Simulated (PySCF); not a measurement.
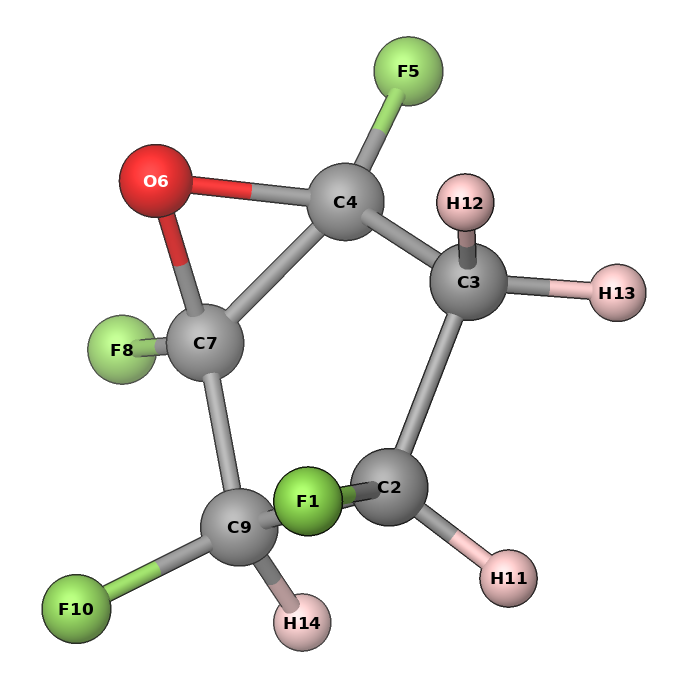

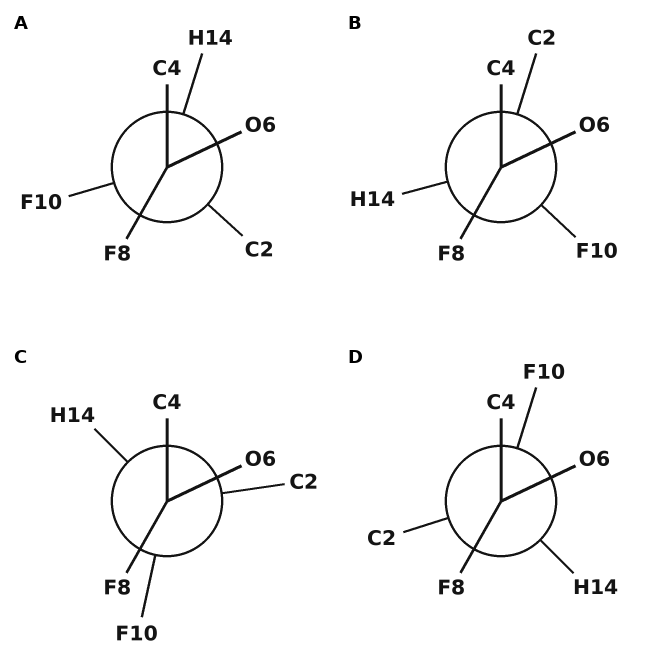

Depth is shown by fading: the farther an atom, the more it takes the colour of the background. Bonds that would overlap in a projection are set slightly apart. Geometry: a frame of a GFN2-xTB molecular-dynamics simulation, not a minimum.

### Which Newman projection shows the view along C7–C9, with C7 in front?

B. The torsion angle F8–C7–C9–F10 is −76°, synclinal (gauche).

The PBE0/pcSseg-1 NMR shielding run behind this (14 atoms in its input) took 77 s on one thread (processor not recorded).
